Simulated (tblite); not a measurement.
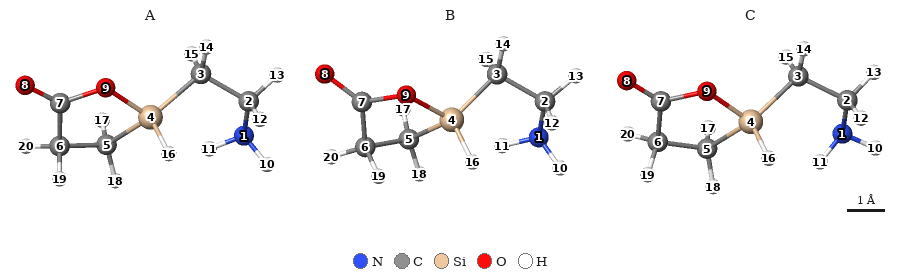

3 geometries from one relaxation of C₅H₁₁NO₂Si, in shuffled order. Style: ball-and-stick. Shown at a tilt.

Method: tblite 0.8.0, GFN2-xTB geometry optimisation, gas phase. 

### Put them in the order of the run, from the start to the converged end.

B, A, C. They are steps 0, 27, 94, at +29.7 kcal/mol, +2.04 kcal/mol relative to the last. The atom that moves furthest after the best rigid fit is H10 (0.91 Å). By element the largest moves are H 0.91 Å, O 0.50 Å, C 0.29 Å, N 0.17 Å, Si 0.10 Å. Near-neighbour distances that change, for instance: Si4–O9 1.772 → 1.659 Å, C7–O8 1.278 → 1.196 Å, C3–Si4 1.829 → 1.891 Å, C7–O9 1.391 → 1.337 Å. Among the angles between lasting bonds that change: Si4–O9–C7 106.3° → 116.7°, H17–C5–H18 115.2° → 106.9°, N1–C2–H13 114.4° → 107.1°. Groups turn about C6–C7 by about 40°, N1–C2 by about 40°, C5–C6 by about 30°. The energy falls by 29.7 kcal/mol in 94 geometry steps. The run took 1.1 s on 1 thread of Intel(R) Xeon(R) Processor @ 2.70GHz (shared host).
